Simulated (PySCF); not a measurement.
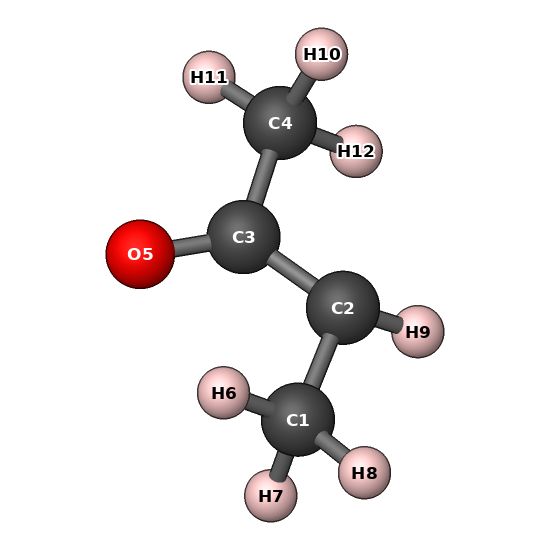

The species has charge −1 and is a spin singlet. Geometry: a frame of a GFN2-xTB molecular-dynamics simulation, not a minimum. Level of theory: GIAO PBE0/pcSseg-1 NMR shielding, non-relativistic, gas phase (PySCF 2.14.0). Principal shieldings σ11 ≤ σ22 ≤ σ33, span Ω = σ33 − σ11, skew κ = 3(σiso − σ22)/Ω.

Give the shielding tensors of the O atoms.

```json
{"atom": "O5", "σ11": "−411.3", "σ22": "−100.7", "σ33": "364.3", "σiso": "−49.2", "Ω": "775.5", "κ": "0.20"}
```

Shieldings and span in ppm.

Run time: the PBE0/pcSseg-1 NMR shielding run behind this (12 atoms in its input) took 12 s of wall time on one thread (processor not recorded).
